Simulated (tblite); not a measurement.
# Frequency calculation, with input and output: C3H9SSi

- system: C3H9SSi, multiplicity 2
- method: GFN2-xTB harmonic vibrations, gas phase (tblite 0.8.0)

It belongs to a series of runs on one base structure; here: X = H replaced by SSiH3.

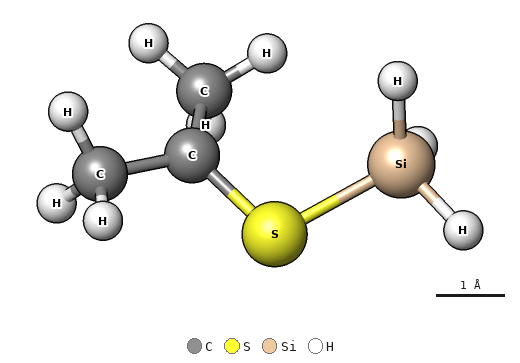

The structure as given in the input (ball-and-stick view, seen at a tilt).

### Input file
```
{"job": {"kind": "ir", "xc": "GFN2-xTB", "basis": "xTB"}, "charge": 0, "multiplicity": 2}
C     -1.906088    -1.005411     0.109944
C     -0.619946    -0.266300     0.206605
C     -0.614418     1.133812     0.705333
S      0.700679    -0.866338    -0.740308
Si     2.487167    -0.082538     0.181865
H     -2.392849    -1.044711     1.086831
H     -2.603271    -0.517970    -0.580835
H     -1.735131    -2.019554    -0.241796
H     -1.477046     1.297796     1.348658
H      0.292981     1.351262     1.273616
H     -0.662901     1.858438    -0.115361
H      3.515523    -0.824020    -0.525205
H      2.447313    -0.368774     1.611056
H      2.567309     1.353835    -0.062545
```

The first line tells a small driver script what to run in tblite; the rest is the geometry in Å.

Launched with:
```bash
OMP_NUM_THREADS=1 python <driver script> task.json out
```

### Output
```
mode    cm-1     km/mol
  1      39.2      2.35
  2      72.0      1.80
  3     115.8      0.21
  4     145.5      0.64
  5     185.6      1.22
  6     231.0      3.00
  7     305.6      1.64
  8     340.3      1.65
  9     493.0     42.37
 10     514.1     46.46
 11     562.2     32.95
 12     661.7     13.33
 13     747.1    173.29
 14     762.9    478.64
 15     783.8    139.72
 16     957.4      1.35
 17     970.3      0.88
 18     985.1      0.33
 19    1032.2      5.51
 20    1193.1     58.54
 21    1262.5     13.24
 22    1391.5      7.87
 23    1402.7      0.41
 24    1464.7      1.99
 25    1466.8      8.75
 26    1479.1      1.71
 27    1481.2      0.35
 28    2291.5    309.90
 29    2305.6    139.38
 30    2370.8    188.32
 31    2898.4     10.24
 32    2902.7     51.96
 33    2960.9     30.15
 34    2967.0     34.32
 35    3022.2     25.23
 36    3045.6     18.68
```

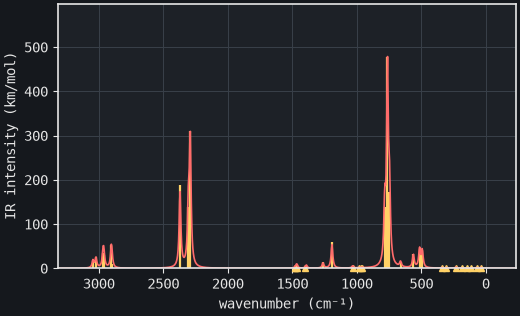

Harmonic infrared spectrum, unscaled: sticks (degenerate modes added up, dark ones marked on the axis) with a Lorentzian envelope of 16 cm⁻¹ full width, scaled to the tallest stick. 36 modes from 39 to 3046 cm⁻¹, none imaginary. The strongest line is at 763 cm⁻¹ (479 km/mol).

### Summary

| quantity | value |
| --- | --- |
| outcome | converged |
| total energy | −434.0589 eV |
| zero-point energy | 65.4900 kcal/mol |
| hardware | 1 CPU thread, shared host |
| peak memory | 0.18 GiB |

Timing: the GFN2-xTB harmonic vibrations run behind this (14 atoms in its input) took 0.39 s of wall time on one thread of Arm Neoverse V1. The machine was shared with other jobs.
